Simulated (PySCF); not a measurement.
## Single-point calculation, with input and output: AsF₃

System: AsF₃ (arsenic trifluoride), multiplicity 3, SMILES F[As](F)F.
Method: revPBE/cc-pVDZ, UKS (PySCF 2.14.0).

The geometry is that of the parent species in another charge or spin state. The geometry comes from this level: GFN2-xTB.

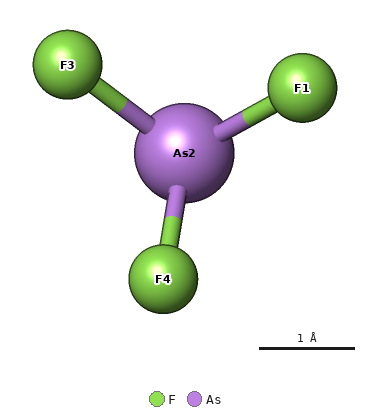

Fig. 1: The structure (ball-and-stick view, seen on its broad side; atoms are numbered from 1 in the order of the input). Bond lengths as drawn: As–F 1.72 Å.

## The input (run.py)
```python
from pyscf import gto, dft

mol = gto.M(
    atom='''
F     -0.422490     0.400770     1.336680
As    -0.493240    -0.488210    -0.134190
F      1.191490    -0.833320    -0.106760
F     -0.275770     0.920760    -1.095730
''',
    max_memory=1860,
    verbose=3,
    charge=0,
    spin=2,
    basis='cc-pvdz',
)

calc0 = dft.UKS(mol)
calc0.xc = 'revpbe'
calc0.grids.level = 5
calc0.conv_tol = 1e-10
calc0.kernel()
if not calc0.converged:
    calc0 = calc0.newton().run(calc0.mo_coeff, calc0.mo_occ)

e_tot = calc0.e_tot
print('E(%s) = %.9f' % ('REVPBE', e_tot))
```

Hardware: 1 thread of Arm Neoverse V2, 24 GiB of memory available, shared host.

Launch command:
```bash
OMP_NUM_THREADS=1 python run.py
```

## The program's output
```
WARN: HOMO -0.0677159149319965 >= LUMO -0.337060211796818

WARN: HOMO -0.0952612519796991 >= LUMO -0.191600183015338

WARN: HOMO -0.0826518385103721 >= LUMO -0.275190461140525

WARN: HOMO -0.0893066558450949 >= LUMO -0.27882501466569

WARN: HOMO -0.0898705975838354 >= LUMO -0.284049677234612

WARN: HOMO -0.0873701260712921 >= LUMO -0.282068275661593

WARN: HOMO -0.086280420860864 >= LUMO -0.281363774489718

WARN: HOMO -0.0875751410506982 >= LUMO -0.281440123636355

WARN: HOMO -0.0878997939774277 >= LUMO -0.281455876756336

WARN: HOMO -0.0878537897677626 >= LUMO -0.28136722281548

WARN: HOMO -0.0878615785847846 >= LUMO -0.281361727078501

WARN: HOMO -0.0878639357877415 >= LUMO -0.28136467047295

WARN: HOMO -0.0878635503033731 >= LUMO -0.281367975692218

WARN: HOMO -0.0878620760514315 >= LUMO -0.28136263173497

WARN: HOMO -0.0878655672288279 >= LUMO -0.281366849791812

WARN: HOMO -0.0878651089998892 >= LUMO -0.281365384898549

WARN: HOMO -0.0878653388715554 >= LUMO -0.281365452281894

WARN: HOMO -0.0878651657788427 >= LUMO -0.281365341487226

WARN: HOMO -0.0878652131615238 >= LUMO -0.281365413331167

converged SCF energy = -2534.94989651072  <S^2> = 2.0027374  2S+1 = 3.0018244
E(REVPBE) = -2534.949896511
```

## Key numbers

- outcome: converged
- total energy: −2534.949897 hartree
- basis functions: 69
- ⟨S²⟩: 2.003
- dipole moment: 1.98 D
- wall time: 29 s
- peak memory: 0.38 GiB
